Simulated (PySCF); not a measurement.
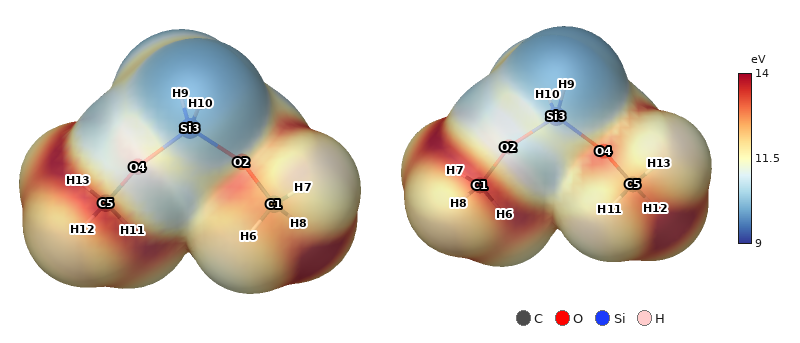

*C2H8O2Si, SMILES `CO[SiH2]OC`. Average local ionisation energy on the surface of electron density 0.001 a.u. (back view left, front view right).*

Method: PBE0/def2-TZVP; geometry: GFN2-xTB; program: PySCF. No frequency check shows the geometry to be a minimum.

Input

```python
import numpy as np
from pyscf import gto, scf, dft
from pyscf.scf import atom_ks, atom_hf
from scipy.linalg import block_diag

def solve(mol, dm0=None, hcore=None):
    mf = (dft.UKS if mol.spin else dft.RKS)(mol, xc='pbe0')
    mf.grids.level = 3
    mf = mf.density_fit(auxbasis='def2-universal-jkfit')
    mf.conv_tol, mf.max_cycle = 1e-8, 80
    if hcore is not None:
        mf.get_hcore = lambda *args: hcore
    mf.kernel(dm0)
    if not mf.converged:
        mf = mf.newton().run(mf.mo_coeff, mf.mo_occ, max_cycle=30)
    assert mf.converged, 'SCF not converged'
    return mf

mol = gto.M(atom='''
C      2.02320    -0.89073     0.21095
O      1.28175     0.06648    -0.48661
Si    -0.00014     0.93920    -0.00008
O     -1.28167     0.06626     0.48680
C     -2.02306    -0.89078    -0.21105
H      1.37404    -1.59720     0.73425
H      2.67344    -0.40693     0.94394
H      2.63846    -1.43297    -0.50894
H     -0.19318     1.67649    -1.23790
H      0.19317     1.67613     1.23858
H     -1.37386    -1.59706    -0.73457
H     -2.63828    -1.43328     0.50868
H     -2.67333    -0.40680    -0.94389
''', basis='def2-tzvp', charge=0, spin=0, verbose=4)
mf = solve(mol)
mf.analyze()
# spherically averaged free atoms, for the promolecule
atm = atom_ks.get_atm_nrks(mol, xc='pbe0')
pro = block_diag(*[(atm[a[0]][2] * atm[a[0]][3]) @ atm[a[0]][2].T for a in mol._atom])
np.savez('result.npz', e=mf.e_tot, c=mf.mo_coeff, occ=mf.mo_occ, eps=mf.mo_energy, pro=pro, dip=mf.dip_moment(verbose=0), s2=mf.spin_square()[0])
```

Launched as:

```sh
OMP_NUM_THREADS=1 python input.py
```

The run took 20 s on 1 thread of Intel(R) Xeon(R) 6975P-C (Granite Rapids) (shared host), peak memory 0.79 GiB.

Partitions, critical points and surface values were worked out afterwards from this run's density.

Locate the minima of the map.

The lowest value is 9.9 eV, 1.5 Å from H10, and at like points elsewhere. Further minima include 10.6 eV, 1.9 Å from O4, and at like points elsewhere; 10.6 eV, 1.9 Å from O2, and at like points elsewhere. For comparison, the highest occupied orbital lies at −8.2 eV.
